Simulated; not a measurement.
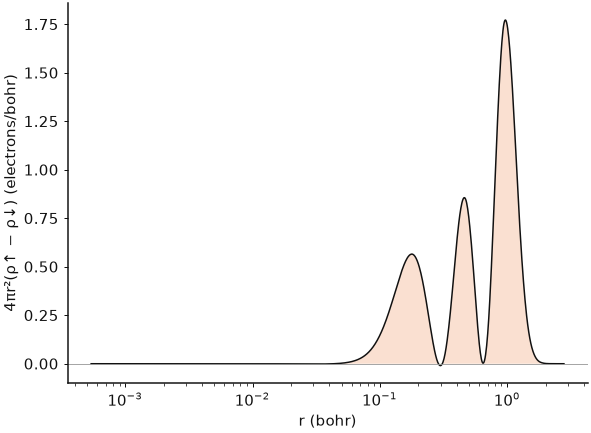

Np⁴⁶⁺ (Z = 93, 47 electrons) in the configuration [Kr] 4d10 6f1 (high spin). Theory: scalar-relativistic Kohn-Sham, PBE, spin-polarised, spherical densities, finite nucleus (computed with the in-house radial solver).

The plot shows the radial spin density.

Question: Read the plot.

Answer: The curve integrates to 1 unpaired electron, held by 6f (+1). Its largest value, 1.77 electrons/bohr, lies near r = 0.97 bohr. Regions of the opposite sign are negligible.

Timing: the run behind this took 0.21 s (wall time) on one thread (processor not recorded).
